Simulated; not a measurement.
# SiW4: the cost of one run

Method: DFT PBE, scalar-relativistic, plane waves, PAW.

## (1) Starting point

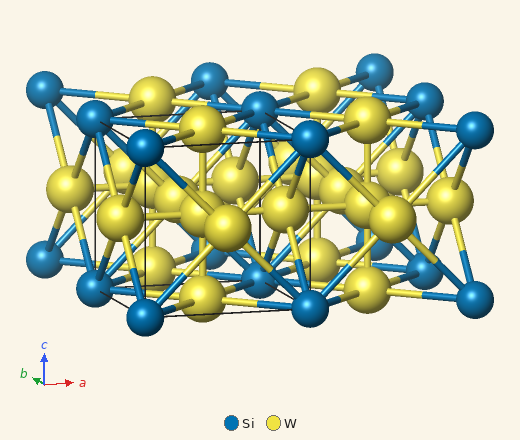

The starting structure, seen slightly off an axis (silicon blue, tungsten yellow). 2×2×1 cells are drawn. Atoms on the faces are drawn again on the opposite ones.

Structure file:

```xyz
5
Lattice="4.6246 0.0000 0.0000 0.0000 4.6246 0.0000 0.0000 0.0000 4.6246" Properties=species:S:1:pos:R:3 pbc="T T T"
Si    0.0000    0.0000    0.0000
W     0.0000    2.3123    2.3123
W     2.3123    0.0000    2.3123
W     2.3123    2.3123    0.0000
W     2.3123    2.3123    2.3123
```

The cell is invented: random cell by space group and Wyckoff sites (Pm-3m, No. 221). The dimensions are guesses.

## (2) The guess as it stands, on a coarse mesh

The input, input.yaml:

```yaml
crystal:
  lattice:
    - [4.62459885, 0.0, 0.0]
    - [0.0, 4.62459885, 0.0]
    - [0.0, 0.0, 4.62459885]
  atoms:
    - { symbol: Si, position: [0.0, 0.0, 0.0] }
    - { symbol: W, position: [0.0, 0.5, 0.5] }
    - { symbol: W, position: [0.5, 0.0, 0.5] }
    - { symbol: W, position: [0.5, 0.5, 0.0] }
    - { symbol: W, position: [0.5, 0.5, 0.5] }
basis:
  ecutwfc: 420
kpoints:
  mp_grid: { grid: [4, 4, 4] }
hamiltonian:
  xc: pbe
scf:
  occupations: { method: gaussian, width: 0.1 }
  lower_state_search: "off"
output:
  forces: true
  stress: true
  eigenvalues: true
```

On the command line:

```bash
$ dft run input.yaml --threads 1 --pin off --max-ram 2560MiB --backend cpu --events-out ev --progress --plain --runs-dir out
```

**Question.** How long does this run take on 1 thread of Arm Neoverse V1, shared host, and how much memory does it need?

About 2.1 s, with a peak of 0.33 GiB.
